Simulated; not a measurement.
**Scatterers in a linear Zr chain**

Which defect blocks the current most, and in which spin?

Method: DFT PBE, plane waves, PAW; relaxation of a chain's period, in the first sound run; inputs show where later runs differ.

### 1. The starting structure

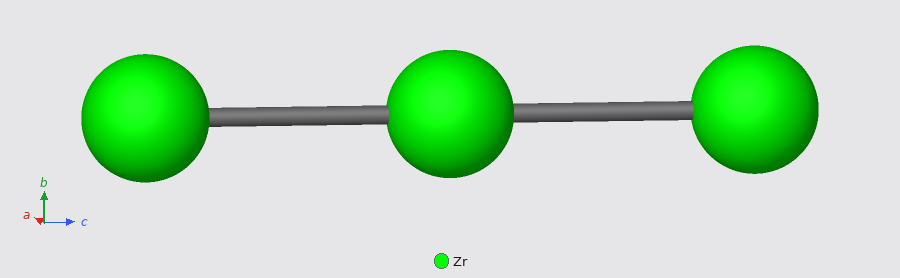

The starting structure, seen from the side, with the c axis across the page (zirconium green). 1×1×2 cells are drawn. Some periodic images of atoms are drawn too.

The cell holds 1 atom: 1 Zr. Its edges and angles: a = 7.500 Å, b = 7.500 Å, c = 3.255 Å, α = 90.0°, β = 90.0°, γ = 90.0°. Vacuum lies along a and b. The structure's axis is c.

### 2. The relaxed wire

Band widths follow the bond lengths, so the chain is relaxed first. The atoms and the third cell vector are free; the box across stays fixed as vacuum. Moments are seeded so that a magnetic state can form if it lies lower. A Fermi-Dirac smearing is set since the result may be a metal. The pressure printed is a third of the stress's trace over the whole box, vacuum included; only the stress along the axis is relaxed.

input.yaml reads:

```yaml
crystal:
  lattice:
    - [7.5, 0.0, 0.0]
    - [0.0, 7.5, 0.0]
    - [0.0, 0.0, 3.255]
  atoms:
    - { symbol: Zr, position: [0.5, 0.5, 0.0], spin: 1.0 }
magnetization:
  spin_polarized: true
kpoints:
  mp_grid: { grid: [1, 1, 25] }
scf:
  occupations: { method: fermi_dirac, width: 0.05 }
hamiltonian:
  xc: pbe
relax:
  cell: { fix: [a, b, alpha, beta, gamma] }
  max_steps: 60
```

The run is started by

```sh
> dft run input.yaml --threads 4 --pin off --max-ram 8192MiB --backend cpu --events-out ev --progress --plain --runs-dir out
```

Numbers of over 12 decimals in the logs are rounded to 6 here.

The program printed:

```text
Engine: dft, aarch64-unknown-linux-gnu
Pseudopotentials: kind: paw
Pseudopotential: Zr, paw, valence charge 12, recommended cutoff 420 eV (normal), Zr.paw
Functional definition: PBE
  parameter kappa = 0.804
  parameter beta = 0.066725
  exchange = pbe_x(kappa = kappa, mu = beta*pi^2/3)
  correlation = pbe_c(beta = beta)
Crystal: 1 atoms, lattice volume = 183.094 Å³
Basis set: ecut = 420 eV, 3587 PW (Γ), exchange–correlation on 108×108×48 points (8 copies of the dense FFT grid, shifted against one another)
Bands: 11, of which v1, the nominal top of the filled ones, is band 6 counted from 1 (5 counted from 0)
Symmetry: 16 space group operations
Space group: P4/mmm (ITA 123), of the structure as read, at distance tolerance 5.7e-5 Å
Magnetic group: BNS 123.339 (UNI 999), of the structure as read, at distance tolerance 5.7e-5 Å
k-points: 13 of 25
Non-local potential: Zr, projectors of the file, l = 0: 3, l = 1: 2, l = 2: 2, l = 3: 2
PAW form: soft (Blöchl's): semilocal exchange-correlation on the pseudo side does not see the compensation charge
PAW one-centre angular grid: Zr, 590 points (default); XC on 64 Gauss nodes
Initial density: superposition of atomic densities (neutral atoms: chi_scale 0, normalization atom)
Starting moments: Σ|m| = 1 μB on 1 of 1 site
Initial wavefunctions: pseudopotential atomic-orbital guess
Functional: x = pbe(κ = 0.804, μ = 0.219515), c = pbe(β = 0.066725)
SCF iter   1: F=—  HF=-4179.310605 eV  |F-HF|=—  |Δ(HF+E_count)|=         —  Δρ=9.31e-3 (↑9.31e-3 ↓9.03e-3)  dr2=1.24e0  dr2_m=3.86e-3  M=1.145 μB ∫|m|=1.145 μB  β_m=0.30  ethr=3.10e-3  ⟨swp⟩=4.5  Hψ=1551  notcnv=0
Mixer restart at iter 1: flushing history
preconditioner: auto → LDOS  [metal: Δε(μ)=0.006 eV  Ē_g=2.246 eV  σ=0.050 eV  W_gap=0.03  n_scr=12 (ndim 8)  ℏωp=5.5 eV  f_vac=0.510  D(μ)=6.09/eV (n_scr^D=42)]
spin=Collinear: LDOS preconditioning applied to the charge; magnetization (m = ρ↑ − ρ↓) channel mixes plain (no charge-response kernel on spin).
SCF iter   2: F=—  HF=-4179.272449 eV  |F-HF|=—  |Δ(HF+E_count)|=   3.82e-2  Δρ=6.19e-3 (↑6.19e-3 ↓6.12e-3)  dr2=5.94e-1  dr2_m=2.60e-3  M=1.190 μB ∫|m|=1.190 μB  β_m=0.58  ethr=3.10e-3  ⟨swp⟩=2.0  Hψ=570  notcnv=0
SCF iter   3: F=—  HF=-4179.201254 eV  |F-HF|=—  |Δ(HF+E_count)|=   7.12e-2  Δρ=3.08e-3 (↑3.08e-3 ↓2.78e-3)  dr2=4.25e-2  dr2_m=3.55e-3  M=1.386 μB ∫|m|=1.386 μB  β_m=0.79  ethr=3.10e-3  ⟨swp⟩=2.0  Hψ=489  notcnv=0
SCF iter   4: F=—  HF=-4179.318629 eV  |F-HF|=—  |Δ(HF+E_count)|=         —  Δρ=4.63e-3 (↑4.63e-3 ↓4.18e-3)  dr2=1.36e-2  dr2_m=2.86e-2  M=1.996 μB ∫|m|=1.996 μB  β_m=0.79  ethr=3.54e-4  ⟨swp⟩=2.7  Hψ=562  notcnv=0
Mixer restart at iter 4: flushing history
SCF iter   5: F=—  HF=-4179.371037 eV  |F-HF|=—  |Δ(HF+E_count)|=   5.24e-2  Δρ=5.83e-3 (↑5.80e-3 ↓5.83e-3)  dr2=2.68e-2  dr2_m=4.98e-2  M=2.582 μB ∫|m|=2.582 μB  β_m=0.34  ethr=1.13e-4  ⟨swp⟩=3.0  Hψ=567  notcnv=0
SCF iter   6: F=-4179.416035 eV  HF=-4179.405253 eV  |F-HF|=1.08e-2  |Δ(HF+E_count)|=   3.42e-2  Δρ=3.22e-3 (↑3.22e-3 ↓3.13e-3)  dr2=1.03e-2  dr2_m=1.49e-2  M=2.801 μB ∫|m|=2.801 μB  β_m=0.77  ethr=1.13e-4  ⟨swp⟩=2.5  Hψ=567  notcnv=0
SCF iter   7: F=-4179.423148 eV  HF=-4179.420174 eV  |F-HF|=2.97e-3  |Δ(HF+E_count)|=   1.49e-2  Δρ=1.26e-3 (↑1.26e-3 ↓9.56e-4)  dr2=2.66e-3  dr2_m=1.58e-3  M=2.863 μB ∫|m|=2.863 μB  β_m=0.89  ethr=8.60e-5  ⟨swp⟩=2.8  Hψ=586  notcnv=0
SCF iter   8: F=-4179.425412 eV  HF=-4179.424574 eV  |F-HF|=8.38e-4  |Δ(HF+E_count)|=   4.40e-3  Δρ=9.84e-4 (↑9.84e-4 ↓8.74e-4)  dr2=8.57e-4  dr2_m=1.20e-3  M=2.893 μB ∫|m|=2.893 μB  β_m=0.94  ethr=2.21e-5  ⟨swp⟩=2.3  Hψ=467  notcnv=0
SCF iter   9: F=-4179.426600 eV  HF=-4179.426514 eV  |F-HF|=8.57e-5  |Δ(HF+E_count)|=   1.94e-3  Δρ=4.82e-4 (↑4.82e-4 ↓3.61e-4)  dr2=2.04e-4  dr2_m=2.42e-4  M=2.923 μB ∫|m|=2.923 μB  β_m=0.97  ethr=7.14e-6  ⟨swp⟩=2.0  Hψ=509  notcnv=0
SCF iter  10: F=-4179.426807 eV  HF=-4179.426763 eV  |F-HF|=4.41e-5  |Δ(HF+E_count)|=   2.49e-4  Δρ=2.13e-4 (↑2.13e-4 ↓1.60e-4)  dr2=6.79e-5  dr2_m=4.88e-5  M=2.938 μB ∫|m|=2.938 μB  β_m=0.90  ethr=1.70e-6  ⟨swp⟩=2.0  Hψ=509  notcnv=0
SCF iter  11: F=-4179.426847 eV  HF=-4179.426841 eV  |F-HF|=6.17e-6  |Δ(HF+E_count)|=   7.84e-5  Δρ=5.92e-5 (↑5.92e-5 ↓4.68e-5)  dr2=5.35e-6  dr2_m=3.88e-6  M=2.935 μB ∫|m|=2.935 μB  β_m=0.95  ethr=5.66e-7  ⟨swp⟩=2.5  Hψ=431  notcnv=0
SCF iter  12: F=-4179.426850 eV  HF=-4179.426850 eV  |F-HF|=2.32e-8  |Δ(HF+E_count)|=   9.20e-6  Δρ=3.49e-5 (↑3.33e-5 ↓3.49e-5)  dr2=1.55e-6  dr2_m=1.54e-6  M=2.933 μB ∫|m|=2.933 μB  β_m=0.98  ethr=4.46e-8  ⟨swp⟩=2.5  Hψ=473  notcnv=0
SCF iter  13: F=-4179.426851 eV  HF=-4179.426851 eV  |F-HF|=5.71e-10  |Δ(HF+E_count)|=   1.05e-6  Δρ=7.11e-6 (↑5.57e-6 ↓7.11e-6)  dr2=3.98e-8  dr2_m=5.56e-8  M=2.933 μB ∫|m|=2.933 μB  β_m=0.99  ethr=1.29e-8  ⟨swp⟩=2.3  Hψ=433  notcnv=0
SCF iter  14: F=-4179.426851 eV  HF=-4179.426851 eV  |F-HF|=2.63e-9  |Δ(HF+E_count)|=   3.40e-8  Δρ=1.34e-6 (↑6.94e-7 ↓1.34e-6)  dr2=2.45e-9  dr2_m=1.30e-9  M=2.933 μB ∫|m|=2.933 μB  β_m=0.99  ethr=3.32e-10  ⟨swp⟩=2.0  Hψ=461  notcnv=0
SCF iter  15: F=-4179.426851 eV  HF=-4179.426851 eV  |F-HF|=4.56e-10  |Δ(HF+E_count)|=   4.77e-9  Δρ=2.53e-7 (↑2.53e-7 ↓1.93e-7)  dr2=9.25e-11  dr2_m=5.96e-11  M=2.933 μB ∫|m|=2.933 μB  ethr=2.04e-11  ⟨swp⟩=1.7  Hψ=895  notcnv=0
at 1 of the mixer's solves, the last at iteration 5, it left a direction of its history that read negative out of its fit and stepped the other way along it
SCF 1 converged in 15 iterations: F = -4179.426851 eV  dr2 = 9.25e-11
  greatest PAW one-centre occupation: 0.998 electrons in one spin orbital (limit 2), on the Zr atom at site 0 (counted from 0), in its partial waves of l = 0
relax step   1: F+E_penalty+E_count = -4179.42685138 eV  Δ(F+E_penalty+E_count) = +0.000e0 eV  max|allowed force component| = 0.000e0 eV/Å  Δτ_max = 0.0000 Å  P = -1.193 GPa  Ω = 183.094 Å³  fix = [a, b, alpha, beta, gamma]  reactions: a -0.333, b -0.333 GPa  (15 SCF iters, dr2 threshold 1.00e-7 eV, accepted)
Crystal: 1 atoms, lattice volume = 174.396 Å³
Basis set: ecut = 420 eV, 3427 PW (Γ), exchange–correlation on 108×108×48 points (8 copies of the dense FFT grid, shifted against one another)
Initial density: handed on by an earlier stage of this run
Starting moments: Σ|m| = 1 μB on 1 of 1 site; this step starts from the density that it was given
Initial wavefunctions: those handed on with the density
iter 1 solved again at ethr=1.31e-4 eV; its pass at ethr=3.10e-3 eV (dr2=1.57e-2 eV) is discarded
[...]
iter 13 did not close the SCF: its close was put off for a magnetic moment that had not settled (scf_convergence_deferred on its scf_iter line)
SCF iter  13: F=-4179.784827 eV  HF=-4179.784827 eV  |F-HF|=4.21e-10  |Δ(HF+E_count)|=   2.81e-8  Δρ=6.39e-7 (↑6.39e-7 ↓5.20e-7)  dr2=7.32e-10  dr2_m=3.18e-10  M=0.694 μB ∫|m|=0.694 μB  β_m=0.91  ethr=1.44e-10  ⟨swp⟩=1.7  Hψ=890  notcnv=0
SCF iter  14: F=-4179.784827 eV  HF=-4179.784827 eV  |F-HF|=2.00e-10  |Δ(HF+E_count)|=   1.00e-9  Δρ=1.99e-7 (↑1.99e-7 ↓1.34e-7)  dr2=4.78e-11  dr2_m=2.73e-11  M=0.694 μB ∫|m|=0.694 μB  ethr=6.10e-12  ⟨swp⟩=1.0  Hψ=884  notcnv=0
SCF 3 converged in 14 iterations: F = -4179.784827 eV  dr2 = 4.78e-11
  greatest PAW one-centre occupation: 0.997 electrons in one spin orbital (limit 2), on the Zr atom at site 0 (counted from 0), in its partial waves of l = 0
relax step   3: F+E_penalty+E_count = -4179.78482699 eV  Δ(F+E_penalty+E_count) = -2.154e-1 eV  max|allowed force component| = 0.000e0 eV/Å  Δτ_max = 0.0000 Å  P = -1.808 GPa  Ω = 165.470 Å³  energy of the carried Pulay correction = +2.492e-4 eV  fix = [a, b, alpha, beta, gamma]  reactions: a -0.457, b -0.457 GPa  (14 SCF iters, dr2 threshold 1.00e-7 eV, accepted)
[...]
relax step   4: F+E_penalty+E_count = -4180.01221726 eV  Δ(F+E_penalty+E_count) = -2.274e-1 eV  max|allowed force component| = 0.000e0 eV/Å  Δτ_max = 0.0000 Å  P = -1.495 GPa  Ω = 156.544 Å³  energy of the carried Pulay correction = +3.849e-4 eV  fix = [a, b, alpha, beta, gamma]  reactions: a -0.478, b -0.478 GPa  (9 SCF iters, dr2 threshold 1.00e-7 eV, accepted)
[...]
relax step   5: F+E_penalty+E_count = -4180.16132488 eV  Δ(F+E_penalty+E_count) = -1.491e-1 eV  max|allowed force component| = 0.000e0 eV/Å  Δτ_max = 0.0000 Å  P = -0.855 GPa  Ω = 147.618 Å³  energy of the carried Pulay correction = +5.276e-4 eV  fix = [a, b, alpha, beta, gamma]  reactions: a -0.489, b -0.489 GPa  (10 SCF iters, dr2 threshold 1.00e-7 eV, accepted)
[...]
relax step   6: F+E_penalty+E_count = -4180.17805456 eV  Δ(F+E_penalty+E_count) = -1.673e-2 eV  max|allowed force component| = 0.000e0 eV/Å  Δτ_max = 0.0000 Å  P = +0.001 GPa  Ω = 140.329 Å³  energy of the carried Pulay correction = +6.498e-4 eV  fix = [a, b, alpha, beta, gamma]  reactions: a -0.493, b -0.493 GPa  (10 SCF iters, dr2 threshold 1.00e-7 eV, accepted)
[...]
relax step   7: F+E_penalty+E_count = -4180.18568050 eV  Δ(F+E_penalty+E_count) = -7.626e-3 eV  max|allowed force component| = 0.000e0 eV/Å  Δτ_max = 0.0000 Å  P = -0.321 GPa  Ω = 142.792 Å³  energy of the carried Pulay correction = +6.079e-4 eV  fix = [a, b, alpha, beta, gamma]  reactions: a -0.494, b -0.494 GPa  (10 SCF iters, dr2 threshold 1.00e-7 eV, accepted)
Basis set: ecut = 420 eV, 2809 PW (Γ), exchange–correlation on 108×108×36 points (8 copies of the dense FFT grid, shifted against one another)
Initial wavefunctions: pseudopotential atomic-orbital guess (no wavefunctions were taken with the density)
iter 1 solved again at ethr=1.11e-7 eV; its pass at ethr=3.10e-3 eV (dr2=1.33e-5 eV) is discarded
SCF iter   1: F=—  HF=-4180.185421 eV  |F-HF|=—  |Δ(HF+E_count)|=         —  Δρ=2.66e-5 (↑2.66e-5 ↓2.31e-5)  dr2=3.14e-7  dr2_m=2.66e-8  M=0.545 μB ∫|m|=0.545 μB  β_m=0.65  ethr=1.11e-7  ⟨swp⟩=3.5  Hψ=2549  notcnv=0
preconditioner: auto → LDOS  [metal: Δε(μ)=0.057 eV  Ē_g=3.253 eV  σ=0.050 eV  W_gap=0.28  n_scr=8 (ndim 8)  ℏωp=6.2 eV  f_vac=0.535  D(μ)=2.67/eV (n_scr^D=12)]
spin=Collinear: LDOS preconditioning applied to the charge; magnetization (m = ρ↑ − ρ↓) channel mixes plain (no charge-response kernel on spin).
SCF iter   2: F=—  HF=-4180.185422 eV  |F-HF|=—  |Δ(HF+E_count)|=   1.32e-6  Δρ=9.28e-6 (↑9.28e-6 ↓8.04e-6)  dr2=3.72e-8  dr2_m=4.13e-9  M=0.545 μB ∫|m|=0.545 μB  β_m=0.63  ethr=2.61e-9  ⟨swp⟩=2.3  Hψ=440  notcnv=0
SCF iter   3: F=—  HF=-4180.185422 eV  |F-HF|=—  |Δ(HF+E_count)|=   1.40e-7  Δρ=8.25e-7 (↑8.25e-7 ↓8.12e-7)  dr2=9.74e-10  dr2_m=2.65e-10  M=0.545 μB ∫|m|=0.545 μB  β_m=0.71  ethr=3.10e-10  ⟨swp⟩=2.5  Hψ=435  notcnv=0
SCF iter   4: F=—  HF=-4180.185422 eV  |F-HF|=—  |Δ(HF+E_count)|=   1.15e-9  Δρ=2.61e-7 (↑2.61e-7 ↓2.29e-7)  dr2=1.45e-10  dr2_m=5.20e-11  M=0.545 μB ∫|m|=0.545 μB  β_m=0.86  ethr=8.11e-12  ⟨swp⟩=2.7  Hψ=432  notcnv=0
SCF iter   5: F=—  HF=-4180.185422 eV  |F-HF|=—  |Δ(HF+E_count)|=  2.09e-10  Δρ=1.39e-7 (↑1.39e-7 ↓5.54e-8)  dr2=2.16e-11  dr2_m=7.74e-12  M=0.545 μB ∫|m|=0.545 μB  β_m=0.93  ethr=1.20e-12  ⟨swp⟩=2.0  Hψ=414  notcnv=0
SCF iter   6: F=-4180.185422 eV  HF=-4180.185422 eV  |F-HF|=5.46e-12  |Δ(HF+E_count)|=  5.28e-11  Δρ=6.74e-8 (↑6.74e-8 ↓1.75e-8)  dr2=5.37e-12  dr2_m=1.76e-12  M=0.545 μB ∫|m|=0.545 μB  ethr=1.00e-12  ⟨swp⟩=4.1  Hψ=1232  notcnv=0
SCF 8 converged in 6 iterations: F = -4180.185422 eV  dr2 = 5.37e-12
relax step   8: F+E_penalty+E_count = -4180.18542219 eV  Δ(F+E_penalty+E_count) = +2.583e-4 eV  max|allowed force component| = 0.000e0 eV/Å  Δτ_max = 0.0000 Å  P = -0.322 GPa  Ω = 142.792 Å³  fix = [a, b, alpha, beta, gamma]  reactions: a -0.495, b -0.495 GPa  stress off target by 2.42e-2 GPa on what of the cell is left free  SCF on the basis re-selected at this cell (its energy is not comparable with the rows above)  (6 SCF iters)
basis re-selected at this cell: Δ(F+E_penalty+E_count) = +2.583e-4 eV, ΔP = -0.001 GPa vs the last step (what re-selecting the basis moved, of the pressure what is left beyond the Pulay correction that the steps carried, after the strain that the cell walked since its last selection, with what the two solves' SCF thresholds leave and, on support functions, any second-order correction that the steps lacked; it is no measure of the basis error at this ecutwfc). The dense FFT grid was sized anew with the basis: this SCF ran on 54×54×18 points, the steps before it on 54×54×24, so part of this shift can come from that change (see relax.cell in the input reference). [rest of the remark cut]
SCF converged after 6 iterations
Magnetization: 0.5451 μB (6.2726 up, 5.7274 down)
Absolute magnetization: 0.5452 μB (∫|ρ↑−ρ↓|, with the PAW one-centre terms)
Spin contamination: 0.0008 ħ² per cell (⟨S²⟩ above its minimum at these occupations)
Per-site moments (μB) at R_I (Å): [(0.236283, 1.047145)]
Free energy (F): -4180.185422 eV
Harris-Foulkes:  -4180.185422 eV  (|F-HF|=5.46e-12)
Internal energy: -4180.163360 eV  (E = F + TS)
E sigma→0 (E₀):  -4180.174391 eV
Entropy (-TS):   -0.022062 eV (-22.062 meV/atom)
Fermi energy:    -0.605294 eV
--- Per-component energies (eV) ---
  E_band       = -272.464864
  E_kinetic    = 332.224575
  E_local      = -1984.688600  (includes V_loc(G=0)·N_el)
  E_nonlocal   = 84.068562
  E_hartree    = 782.249244
  E_xc         = -158.550158
  E_vxc        = -186.774357  (∫ρ·V_xc dr)
  E_paw        = -2955.173924  (= ΣΔE_a)
  E_vpaw       = -81.793503  (= ΣTr[D̂ρ^β])
  E_aug_tail   = 0.000027  (compensation charges beyond the density's cutoff)
  E_ewald      = -280.293085
  E_smearing   = -0.022062  (= −TS)
  E_closure    = 0.000000  (closes the sum)
  Σ components = -4180.185422   (vs F -4180.185422, Δ=0.00e0)
--- Forces (eV/Å), atoms counted from 1 ---
  atom   1  Zr     0.00000000     0.00000000     0.00000000
  max |Σ_I F_I| component: 5.05e-29 eV/Å
--- Stress (GPa, compression-positive) ---
       -0.494569       0.000000       0.000000
        0.000000      -0.494569       0.000000
        0.000000       0.000000       0.024182
  P = ⅓ Tr σ = -0.3217 GPa (-3.217 kbar)
--- Relaxed structure (7 steps of the walk, 7 accepted, 1 SCFs on fresh bases) ---
  F+E_penalty+E_count = -4180.18542219 eV   max|allowed force component| = 0.000e0 eV/Å   (the final SCF, on the basis selected at the relaxed cell)
  cell:  # Å, volume = 142.7924 Å³
    - [7.5, 0.0, 0.0]
    - [0.0, 7.5, 0.0]
    - [0.0, 0.0, 2.538532]
  atoms:
    - { symbol: Zr, position: [0.5, 0.5, 0.0] }
```

The job ended after 9.6 s (4 threads of Arm Neoverse V2, shared host; peak memory 0.44 GiB).

Step by step:

```tsv
step	energy less that of the first step (eV)	largest force component (eV/Å)	pressure (GPa)	volume (Å³)
1	0.0000	0.0000	-1.19	183.09
2	-0.1426	0.0000	-0.97	174.40
3	-0.3580	0.0000	-1.81	165.47
4	-0.5854	0.0000	-1.50	156.54
5	-0.7345	0.0000	-0.85	147.62
6	-0.7512	0.0000	0.00	140.33
7	-0.7588	0.0000	-0.32	142.79
8*	-0.7586	0.0000	-0.32	142.79
```

Relaxation steps marked * repeat the geometry before them on a plane-wave basis chosen anew for their cell, so energy and pressure can jump there.

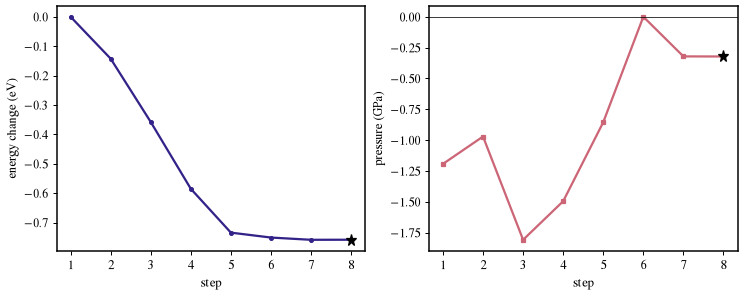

Energy and pressure along the relaxation. Stars mark steps on a basis chosen anew.

```tsv
cell as run	before	after	change
c (Å)	3.255	2.539	-22.0 %
```

The relaxed structure:

```
Zr
1.0
     7.50000    0.00000    0.00000
     0.00000    7.50000    0.00000
     0.00000    0.00000    2.53853
Zr
1
Cartesian
  3.7500 3.7500 0.0000
```

Numbers from this step:

| Item | Value |
| --- | --- |
| energy at zero smearing | -4180.1744 eV |
| total moment | 0.5451 μB |
| absolute moment | 0.5452 μB |
| cell length along the wire | 2.539 Å |

Site moment by atom:

```tsv
atom	site moment (μB)
Zr1	0.236
```

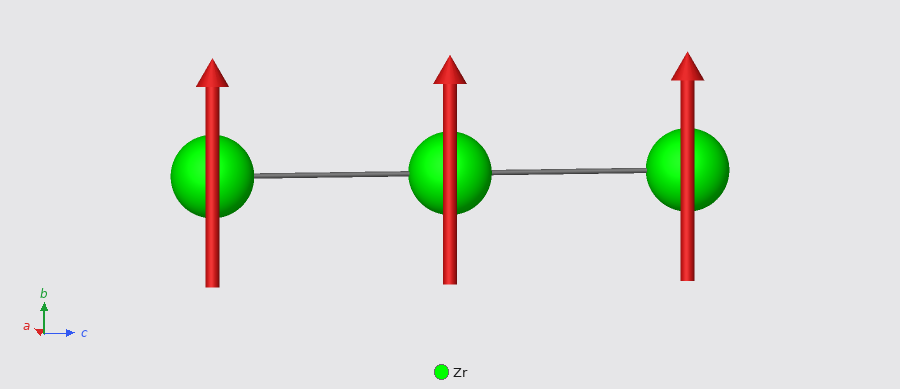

Site moment as arrows, the longest 0.236 μB. Up and down stand for the sign. Arrows give size and sign along the axis of quantisation, drawn up and down the page. 1×1×2 cells are drawn. Some periodic images of atoms are drawn too.

The cell's length comes to 2.539 Å with an absolute moment of 0.55 μB a cell. That is -22 % against the start, more than a small adjustment.

(Part 1 of 7 ends here.)

[Logs are printed without paths, hosts, clocks, repeated set-up lines and the standing remarks that a program may print on its own settings, such as how far it seeks lower states.]

[Hosts, paths, dates, database ids (printed as entryN), source tags and the programs' standing remarks are cut or masked in the printed files.]
